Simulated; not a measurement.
## Molecular dynamics, with input and output: AlH4O2F (part 1 of 4)

The run: molecular dynamics of AlH4O2F. Method and program: RKS BLYP/def2-SVP.

It belongs to a series of runs on one base structure; here: dynamics from the highest image of the converged band.

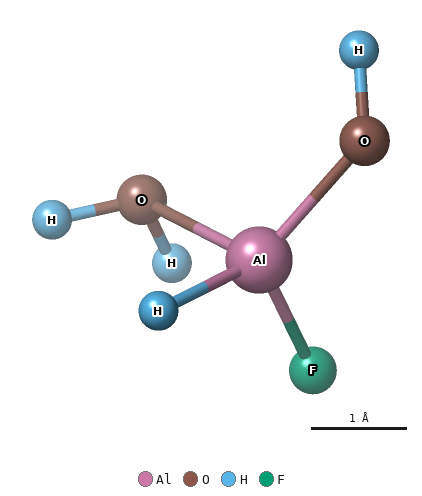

Figure 1. The starting structure (ball-and-stick view, seen at a tilt). Sticks mark near contacts. Bond lengths as drawn: Al–F 1.71 Å, Al–H 1.59 Å, Al–O 1.72 to 2.05 Å and H–O 0.97 to 0.99 Å.

## Input
```yaml
crystal:
  periodic: [false, false, false]
  atoms:
    - { symbol: Al, position_ang: [-0.017218, 0.449538, -0.156969] }
    - { symbol: O, position_ang: [0.033474, -0.035487, 1.831831] }
    - { symbol: H, position_ang: [-0.822423, -0.377266, 2.166764] }
    - { symbol: O, position_ang: [1.388917, -0.171898, -0.924915] }
    - { symbol: H, position_ang: [1.978041, -0.891575, -0.658711] }
    - { symbol: H, position_ang: [-1.475856, -0.043619, -0.554162] }
    - { symbol: F, position_ang: [0.091797, 2.077398, 0.366802] }
    - { symbol: H, position_ang: [0.094169, 0.899509, 2.145259] }
basis:
  gaussian: { orbitals: def2-SVP }
hamiltonian:
  xc: blyp
md:
  timestep: 0.5
  n_steps: 200
  ensemble: nve
  temperature: 100.0
  initial_velocities: maxwell_boltzmann
  seed: 11740
```

Command:
```bash
dft run input.yaml --threads 1 --pin off --max-ram 2048MiB --backend cpu --events-out ev --progress --plain --runs-dir out
```

## Log
```
Engine: dft, aarch64-unknown-linux-gnu
Functional definition: BLYP
  parameter beta = 0.0042
  parameter a = 0.04918
  parameter b = 0.132
  parameter c = 0.2533
  parameter d = 0.349
  exchange = b88_x(beta = beta)
  correlation = lyp_c(a = a, b = b, c = c, d = d)
859 factors; their error is unknown
mean field evaluation 1: about -13456.2316 eV, gradient 8.5e1 eV
mean field evaluation 2: about -13378.8889 eV, gradient 2.0e2 eV
mean field evaluation 4: about -13467.9817 eV, gradient 1.8e1 eV
mean field evaluation 8: about -13468.5064 eV, gradient 6.7e-2 eV
mean field evaluation 16: about -13468.4671 eV, gradient 1.7e-5 eV
mean field -13468.46705372 eV, -494.9570349695 hartree, gradient 1.7e-5 eV, S^2 0.000000; 0 other end points of the search recorded, 0 dependent functions left out
the calculation of the forces begins
reference -13468.46737357 eV, -494.9570467237 hartree; 21, 21 occupied and 59, 59 virtual orbitals, 859 factors
md step     0: t =     0.00 fs  T =   100.0 K  F+E_penalty+E_count = -13468.46705372 eV  E_kin = 0.077556 eV  conserved = -13468.38949773 eV  (26 SCF iters)
these checks for a lower state are left out or cut short: starts, cluster_reference, orbital_swaps, neighbouring_geometries, increment
859 factors; their error is unknown
mean field -13468.46389944 eV, -494.9569190515 hartree, gradient 1.5e-5 eV, S^2 0.000000; 0 other end points of the search recorded, 0 dependent functions left out
the calculation of the forces begins
reference -13468.46421851 eV, -494.9569307772 hartree; 21, 21 occupied and 59, 59 virtual orbitals, 859 factors
md step     1: t =     0.50 fs  T =    96.0 K  F+E_penalty+E_count = -13468.46389944 eV  E_kin = 0.074477 eV  conserved = -13468.38942243 eV  (29 SCF iters)
[... from here on the SCF iterations and repeated set-up lines of each step are left out, up to the last step ...]
md step     2: t =     1.00 fs  T =    85.8 K  F+E_penalty+E_count = -13468.45575160 eV  E_kin = 0.066567 eV  conserved = -13468.38918484 eV  (29 SCF iters)
md step     3: t =     1.50 fs  T =    74.1 K  F+E_penalty+E_count = -13468.44634158 eV  E_kin = 0.057442 eV  conserved = -13468.38889990 eV  (29 SCF iters)
md step     4: t =     2.00 fs  T =    66.2 K  F+E_penalty+E_count = -13468.44006602 eV  E_kin = 0.051337 eV  conserved = -13468.38872939 eV  (29 SCF iters)
md step     5: t =     2.50 fs  T =    65.5 K  F+E_penalty+E_count = -13468.43953841 eV  E_kin = 0.050764 eV  conserved = -13468.38877466 eV  (29 SCF iters)
md step     6: t =     3.00 fs  T =    71.0 K  F+E_penalty+E_count = -13468.44407265 eV  E_kin = 0.055071 eV  conserved = -13468.38900165 eV  (29 SCF iters)
md step     7: t =     3.50 fs  T =    78.5 K  F+E_penalty+E_count = -13468.45018815 eV  E_kin = 0.060919 eV  conserved = -13468.38926907 eV  (29 SCF iters)
md step     8: t =     4.00 fs  T =    82.9 K  F+E_penalty+E_count = -13468.45373088 eV  E_kin = 0.064300 eV  conserved = -13468.38943073 eV  (29 SCF iters)
md step     9: t =     4.50 fs  T =    80.8 K  F+E_penalty+E_count = -13468.45211356 eV  E_kin = 0.062693 eV  conserved = -13468.38942009 eV  (29 SCF iters)
md step    10: t =     5.00 fs  T =    72.4 K  F+E_penalty+E_count = -13468.44539072 eV  E_kin = 0.056126 eV  conserved = -13468.38926466 eV  (29 SCF iters)
md step    11: t =     5.50 fs  T =    60.4 K  F+E_penalty+E_count = -13468.43589421 eV  E_kin = 0.046846 eV  conserved = -13468.38904804 eV  (30 SCF iters)
md step    12: t =     6.00 fs  T =    49.1 K  F+E_penalty+E_count = -13468.42696119 eV  E_kin = 0.038099 eV  conserved = -13468.38886254 eV  (30 SCF iters)
md step    13: t =     6.50 fs  T =    42.2 K  F+E_penalty+E_count = -13468.42148307 eV  E_kin = 0.032707 eV  conserved = -13468.38877633 eV  (30 SCF iters)
md step    14: t =     7.00 fs  T =    41.3 K  F+E_penalty+E_count = -13468.42081037 eV  E_kin = 0.031992 eV  conserved = -13468.38881831 eV  (29 SCF iters)
md step    15: t =     7.50 fs  T =    45.5 K  F+E_penalty+E_count = -13468.42428462 eV  E_kin = 0.035312 eV  conserved = -13468.38897298 eV  (29 SCF iters)
md step    16: t =     8.00 fs  T =    52.0 K  F+E_penalty+E_count = -13468.42949179 eV  E_kin = 0.040309 eV  conserved = -13468.38918249 eV  (29 SCF iters)
md step    17: t =     8.50 fs  T =    56.5 K  F+E_penalty+E_count = -13468.43319673 eV  E_kin = 0.043838 eV  conserved = -13468.38935853 eV  (26 SCF iters)
md step    18: t =     9.00 fs  T =    55.9 K  F+E_penalty+E_count = -13468.43273528 eV  E_kin = 0.043322 eV  conserved = -13468.38941346 eV  (29 SCF iters)
md step    19: t =     9.50 fs  T =    49.1 K  F+E_penalty+E_count = -13468.42735684 eV  E_kin = 0.038050 eV  conserved = -13468.38930679 eV  (29 SCF iters)
md step    20: t =    10.00 fs  T =    38.3 K  F+E_penalty+E_count = -13468.41879634 eV  E_kin = 0.029712 eV  conserved = -13468.38908454 eV  (29 SCF iters)
md step    21: t =    10.50 fs  T =    27.9 K  F+E_penalty+E_count = -13468.41052696 eV  E_kin = 0.021660 eV  conserved = -13468.38886745 eV  (30 SCF iters)
md step    22: t =    11.00 fs  T =    22.1 K  F+E_penalty+E_count = -13468.40590978 eV  E_kin = 0.017132 eV  conserved = -13468.38877775 eV  (30 SCF iters)
md step    23: t =    11.50 fs  T =    22.6 K  F+E_penalty+E_count = -13468.40634544 eV  E_kin = 0.017490 eV  conserved = -13468.38885571 eV  (30 SCF iters)
md step    24: t =    12.00 fs  T =    27.9 K  F+E_penalty+E_count = -13468.41065454 eV  E_kin = 0.021615 eV  conserved = -13468.38903930 eV  (29 SCF iters)
md step    25: t =    12.50 fs  T =    34.5 K  F+E_penalty+E_count = -13468.41599649 eV  E_kin = 0.026778 eV  conserved = -13468.38921817 eV  (29 SCF iters)
md step    26: t =    13.00 fs  T =    39.0 K  F+E_penalty+E_count = -13468.41954772 eV  E_kin = 0.030242 eV  conserved = -13468.38930554 eV  (29 SCF iters)
md step    27: t =    13.50 fs  T =    39.4 K  F+E_penalty+E_count = -13468.41986330 eV  E_kin = 0.030588 eV  conserved = -13468.38927506 eV  (30 SCF iters)
md step    28: t =    14.00 fs  T =    36.3 K  F+E_penalty+E_count = -13468.41732634 eV  E_kin = 0.028170 eV  conserved = -13468.38915662 eV  (30 SCF iters)
md step    29: t =    14.50 fs  T =    31.9 K  F+E_penalty+E_count = -13468.41371320 eV  E_kin = 0.024702 eV  conserved = -13468.38901103 eV  (30 SCF iters)
md step    30: t =    15.00 fs  T =    28.8 K  F+E_penalty+E_count = -13468.41125160 eV  E_kin = 0.022349 eV  conserved = -13468.38890211 eV  (30 SCF iters)
md step    31: t =    15.50 fs  T =    29.3 K  F+E_penalty+E_count = -13468.41161419 eV  E_kin = 0.022739 eV  conserved = -13468.38887526 eV  (30 SCF iters)
md step    32: t =    16.00 fs  T =    33.9 K  F+E_penalty+E_count = -13468.41520592 eV  E_kin = 0.026264 eV  conserved = -13468.38894224 eV  (30 SCF iters)
md step    33: t =    16.50 fs  T =    41.1 K  F+E_penalty+E_count = -13468.42098523 eV  E_kin = 0.031910 eV  conserved = -13468.38907521 eV  (29 SCF iters)
md step    34: t =    17.00 fs  T =    48.6 K  F+E_penalty+E_count = -13468.42691217 eV  E_kin = 0.037699 eV  conserved = -13468.38921305 eV  (29 SCF iters)
md step    35: t =    17.50 fs  T =    53.7 K  F+E_penalty+E_count = -13468.43091286 eV  E_kin = 0.041629 eV  conserved = -13468.38928381 eV  (27 SCF iters)
md step    36: t =    18.00 fs  T =    55.1 K  F+E_penalty+E_count = -13468.43197518 eV  E_kin = 0.042729 eV  conserved = -13468.38924596 eV  (29 SCF iters)
md step    37: t =    18.50 fs  T =    53.7 K  F+E_penalty+E_count = -13468.43074911 eV  E_kin = 0.041625 eV  conserved = -13468.38912442 eV  (29 SCF iters)
md step    38: t =    19.00 fs  T =    51.7 K  F+E_penalty+E_count = -13468.42913677 eV  E_kin = 0.040132 eV  conserved = -13468.38900439 eV  (30 SCF iters)
md step    39: t =    19.50 fs  T =    51.6 K  F+E_penalty+E_count = -13468.42900376 eV  E_kin = 0.040035 eV  conserved = -13468.38896868 eV  (29 SCF iters)
md step    40: t =    20.00 fs  T =    54.0 K  F+E_penalty+E_count = -13468.43093870 eV  E_kin = 0.041908 eV  conserved = -13468.38903023 eV  (30 SCF iters)
md step    41: t =    20.50 fs  T =    57.9 K  F+E_penalty+E_count = -13468.43404429 eV  E_kin = 0.044916 eV  conserved = -13468.38912804 eV  (30 SCF iters)
md step    42: t =    21.00 fs  T =    61.4 K  F+E_penalty+E_count = -13468.43682077 eV  E_kin = 0.047631 eV  conserved = -13468.38918944 eV  (30 SCF iters)
md step    43: t =    21.50 fs  T =    63.3 K  F+E_penalty+E_count = -13468.43825850 eV  E_kin = 0.049071 eV  conserved = -13468.38918703 eV  (29 SCF iters)
md step    44: t =    22.00 fs  T =    63.4 K  F+E_penalty+E_count = -13468.43830184 eV  E_kin = 0.049162 eV  conserved = -13468.38913988 eV  (28 SCF iters)
md step    45: t =    22.50 fs  T =    62.6 K  F+E_penalty+E_count = -13468.43761068 eV  E_kin = 0.048529 eV  conserved = -13468.38908176 eV  (30 SCF iters)
md step    46: t =    23.00 fs  T =    61.9 K  F+E_penalty+E_count = -13468.43705585 eV  E_kin = 0.048018 eV  conserved = -13468.38903770 eV  (30 SCF iters)
md step    47: t =    23.50 fs  T =    62.3 K  F+E_penalty+E_count = -13468.43730554 eV  E_kin = 0.048283 eV  conserved = -13468.38902246 eV  (30 SCF iters)
md step    48: t =    24.00 fs  T =    63.9 K  F+E_penalty+E_count = -13468.43856794 eV  E_kin = 0.049523 eV  conserved = -13468.38904498 eV  (29 SCF iters)
md step    49: t =    24.50 fs  T =    66.2 K  F+E_penalty+E_count = -13468.44045167 eV  E_kin = 0.051347 eV  conserved = -13468.38910513 eV  (29 SCF iters)
md step    50: t =    25.00 fs  T =    68.1 K  F+E_penalty+E_count = -13468.44199397 eV  E_kin = 0.052809 eV  conserved = -13468.38918473 eV  (29 SCF iters)
md step    51: t =    25.50 fs  T =    68.0 K  F+E_penalty+E_count = -13468.44197959 eV  E_kin = 0.052737 eV  conserved = -13468.38924295 eV  (29 SCF iters)
md step    52: t =    26.00 fs  T =    64.9 K  F+E_penalty+E_count = -13468.43958147 eV  E_kin = 0.050349 eV  conserved = -13468.38923224 eV  (29 SCF iters)
md step    53: t =    26.50 fs  T =    59.2 K  F+E_penalty+E_count = -13468.43506834 eV  E_kin = 0.045935 eV  conserved = -13468.38913313 eV  (29 SCF iters)
md step    54: t =    27.00 fs  T =    52.9 K  F+E_penalty+E_count = -13468.43004650 eV  E_kin = 0.041058 eV  conserved = -13468.38898836 eV  (27 SCF iters)
md step    55: t =    27.50 fs  T =    48.8 K  F+E_penalty+E_count = -13468.42676136 eV  E_kin = 0.037867 eV  conserved = -13468.38889480 eV  (29 SCF iters)
md step    56: t =    28.00 fs  T =    48.6 K  F+E_penalty+E_count = -13468.42663183 eV  E_kin = 0.037697 eV  conserved = -13468.38893500 eV  (29 SCF iters)
md step    57: t =    28.50 fs  T =    51.5 K  F+E_penalty+E_count = -13468.42904319 eV  E_kin = 0.039944 eV  conserved = -13468.38909901 eV  (30 SCF iters)
md step    58: t =    29.00 fs  T =    54.5 K  F+E_penalty+E_count = -13468.43151940 eV  E_kin = 0.042241 eV  conserved = -13468.38927878 eV  (30 SCF iters)
md step    59: t =    29.50 fs  T =    54.1 K  F+E_penalty+E_count = -13468.43133113 eV  E_kin = 0.041979 eV  conserved = -13468.38935175 eV  (30 SCF iters)
md step    60: t =    30.00 fs  T =    49.1 K  F+E_penalty+E_count = -13468.42733467 eV  E_kin = 0.038063 eV  conserved = -13468.38927194 eV  (29 SCF iters)
md step    61: t =    30.50 fs  T =    40.7 K  F+E_penalty+E_count = -13468.42069268 eV  E_kin = 0.031600 eV  conserved = -13468.38909255 eV  (29 SCF iters)
md step    62: t =    31.00 fs  T =    32.5 K  F+E_penalty+E_count = -13468.41410957 eV  E_kin = 0.025193 eV  conserved = -13468.38891670 eV  (29 SCF iters)
md step    63: t =    31.50 fs  T =    27.7 K  F+E_penalty+E_count = -13468.41028013 eV  E_kin = 0.021451 eV  conserved = -13468.38882925 eV  (29 SCF iters)
md step    64: t =    32.00 fs  T =    28.0 K  F+E_penalty+E_count = -13468.41057000 eV  E_kin = 0.021711 eV  conserved = -13468.38885866 eV  (30 SCF iters)
md step    65: t =    32.50 fs  T =    32.9 K  F+E_penalty+E_count = -13468.41453314 eV  E_kin = 0.025552 eV  conserved = -13468.38898072 eV  (30 SCF iters)
md step    66: t =    33.00 fs  T =    40.1 K  F+E_penalty+E_count = -13468.42025393 eV  E_kin = 0.031110 eV  conserved = -13468.38914344 eV  (30 SCF iters)
md step    67: t =    33.50 fs  T =    46.3 K  F+E_penalty+E_count = -13468.42516167 eV  E_kin = 0.035874 eV  conserved = -13468.38928775 eV  (30 SCF iters)
md step    68: t =    34.00 fs  T =    48.5 K  F+E_penalty+E_count = -13468.42699037 eV  E_kin = 0.037633 eV  conserved = -13468.38935710 eV  (30 SCF iters)
md step    69: t =    34.50 fs  T =    45.6 K  F+E_penalty+E_count = -13468.42469130 eV  E_kin = 0.035382 eV  conserved = -13468.38930966 eV  (29 SCF iters)
md step    70: t =    35.00 fs  T =    38.6 K  F+E_penalty+E_count = -13468.41907568 eV  E_kin = 0.029933 eV  conserved = -13468.38914250 eV  (29 SCF iters)
md step    71: t =    35.50 fs  T =    30.8 K  F+E_penalty+E_count = -13468.41280066 eV  E_kin = 0.023882 eV  conserved = -13468.38891884 eV  (29 SCF iters)
md step    72: t =    36.00 fs  T =    26.5 K  F+E_penalty+E_count = -13468.40933946 eV  E_kin = 0.020581 eV  conserved = -13468.38875801 eV  (29 SCF iters)
md step    73: t =    36.50 fs  T =    28.9 K  F+E_penalty+E_count = -13468.41114672 eV  E_kin = 0.022379 eV  conserved = -13468.38876736 eV  (27 SCF iters)
md step    74: t =    37.00 fs  T =    37.5 K  F+E_penalty+E_count = -13468.41805921 eV  E_kin = 0.029102 eV  conserved = -13468.38895748 eV  (29 SCF iters)
md step    75: t =    37.50 fs  T =    48.9 K  F+E_penalty+E_count = -13468.42716106 eV  E_kin = 0.037938 eV  conserved = -13468.38922324 eV  (29 SCF iters)
md step    76: t =    38.00 fs  T =    58.0 K  F+E_penalty+E_count = -13468.43437769 eV  E_kin = 0.044964 eV  conserved = -13468.38941400 eV  (29 SCF iters)
md step    77: t =    38.50 fs  T =    61.0 K  F+E_penalty+E_count = -13468.43676187 eV  E_kin = 0.047331 eV  conserved = -13468.38943063 eV  (29 SCF iters)
md step    78: t =    39.00 fs  T =    57.7 K  F+E_penalty+E_count = -13468.43403113 eV  E_kin = 0.044758 eV  conserved = -13468.38927353 eV  (29 SCF iters)
md step    79: t =    39.50 fs  T =    51.0 K  F+E_penalty+E_count = -13468.42859401 eV  E_kin = 0.039566 eV  conserved = -13468.38902795 eV  (29 SCF iters)
md step    80: t =    40.00 fs  T =    45.7 K  F+E_penalty+E_count = -13468.42425039 eV  E_kin = 0.035437 eV  conserved = -13468.38881375 eV  (29 SCF iters)
md step    81: t =    40.50 fs  T =    45.9 K  F+E_penalty+E_count = -13468.42433201 eV  E_kin = 0.035603 eV  conserved = -13468.38872888 eV  (29 SCF iters)
md step    82: t =    41.00 fs  T =    53.3 K  F+E_penalty+E_count = -13468.43016893 eV  E_kin = 0.041360 eV  conserved = -13468.38880858 eV  (29 SCF iters)
md step    83: t =    41.50 fs  T =    66.4 K  F+E_penalty+E_count = -13468.44052526 eV  E_kin = 0.051510 eV  conserved = -13468.38901510 eV  (29 SCF iters)
md step    84: t =    42.00 fs  T =    81.1 K  F+E_penalty+E_count = -13468.45217294 eV  E_kin = 0.062914 eV  conserved = -13468.38925931 eV  (29 SCF iters)
md step    85: t =    42.50 fs  T =    92.6 K  F+E_penalty+E_count = -13468.46128648 eV  E_kin = 0.071849 eV  conserved = -13468.38943728 eV  (29 SCF iters)
md step    86: t =    43.00 fs  T =    97.5 K  F+E_penalty+E_count = -13468.46508105 eV  E_kin = 0.075613 eV  conserved = -13468.38946795 eV  (29 SCF iters)
md step    87: t =    43.50 fs  T =    95.1 K  F+E_penalty+E_count = -13468.46308001 eV  E_kin = 0.073753 eV  conserved = -13468.38932711 eV  (29 SCF iters)
md step    88: t =    44.00 fs  T =    88.2 K  F+E_penalty+E_count = -13468.45746516 eV  E_kin = 0.068393 eV  conserved = -13468.38907171 eV  (29 SCF iters)
md step    89: t =    44.50 fs  T =    81.7 K  F+E_penalty+E_count = -13468.45216794 eV  E_kin = 0.063339 eV  conserved = -13468.38882853 eV  (29 SCF iters)
md step    90: t =    45.00 fs  T =    80.2 K  F+E_penalty+E_count = -13468.45091384 eV  E_kin = 0.062184 eV  conserved = -13468.38873020 eV  (29 SCF iters)
md step    91: t =    45.50 fs  T =    85.6 K  F+E_penalty+E_count = -13468.45520742 eV  E_kin = 0.066377 eV  conserved = -13468.38883065 eV  (29 SCF iters)
md step    92: t =    46.00 fs  T =    96.0 K  F+E_penalty+E_count = -13468.46352831 eV  E_kin = 0.074462 eV  conserved = -13468.38906632 eV  (27 SCF iters)
md step    93: t =    46.50 fs  T =   107.0 K  F+E_penalty+E_count = -13468.47227702 eV  E_kin = 0.082971 eV  conserved = -13468.38930589 eV  (29 SCF iters)
md step    94: t =    47.00 fs  T =   113.9 K  F+E_penalty+E_count = -13468.47776540 eV  E_kin = 0.088330 eV  conserved = -13468.38943495 eV  (29 SCF iters)
md step    95: t =    47.50 fs  T =   114.2 K  F+E_penalty+E_count = -13468.47799519 eV  E_kin = 0.088588 eV  conserved = -13468.38940757 eV  (29 SCF iters)
md step    96: t =    48.00 fs  T =   108.5 K  F+E_penalty+E_count = -13468.47340708 eV  E_kin = 0.084159 eV  conserved = -13468.38924806 eV  (29 SCF iters)
md step    97: t =    48.50 fs  T =    99.9 K  F+E_penalty+E_count = -13468.46652472 eV  E_kin = 0.077497 eV  conserved = -13468.38902727 eV  (29 SCF iters)
md step    98: t =    49.00 fs  T =    92.8 K  F+E_penalty+E_count = -13468.46083550 eV  E_kin = 0.071999 eV  conserved = -13468.38883628 eV  (29 SCF iters)
md step    99: t =    49.50 fs  T =    91.0 K  F+E_penalty+E_count = -13468.45934106 eV  E_kin = 0.070583 eV  conserved = -13468.38875779 eV  (28 SCF iters)
md step   100: t =    50.00 fs  T =    96.0 K  F+E_penalty+E_count = -13468.46325816 eV  E_kin = 0.074425 eV  conserved = -13468.38883277 eV  (29 SCF iters)
md step   101: t =    50.50 fs  T =   106.2 K  F+E_penalty+E_count = -13468.47139323 eV  E_kin = 0.082358 eV  conserved = -13468.38903562 eV  (29 SCF iters)
md step   102: t =    51.00 fs  T =   117.7 K  F+E_penalty+E_count = -13468.48055940 eV  E_kin = 0.091282 eV  conserved = -13468.38927719 eV  (29 SCF iters)
md step   103: t =    51.50 fs  T =   125.8 K  F+E_penalty+E_count = -13468.48696924 eV  E_kin = 0.097527 eV  conserved = -13468.38944204 eV  (29 SCF iters)
md step   104: t =    52.00 fs  T =   127.1 K  F+E_penalty+E_count = -13468.48802183 eV  E_kin = 0.098577 eV  conserved = -13468.38944443 eV  (29 SCF iters)
md step   105: t =    52.50 fs  T =   121.6 K  F+E_penalty+E_count = -13468.48361668 eV  E_kin = 0.094339 eV  conserved = -13468.38927779 eV  (29 SCF iters)
md step   106: t =    53.00 fs  T =   112.5 K  F+E_penalty+E_count = -13468.47624584 eV  E_kin = 0.087218 eV  conserved = -13468.38902754 eV  (29 SCF iters)
```

Timing: the BLYP/def2-SVP dynamics run behind this (8 atoms in its input) took 6.1 min of wall time on one thread of Arm Neoverse V2, with a peak memory of 0.13 GiB. The host was shared, and the program was a development build.
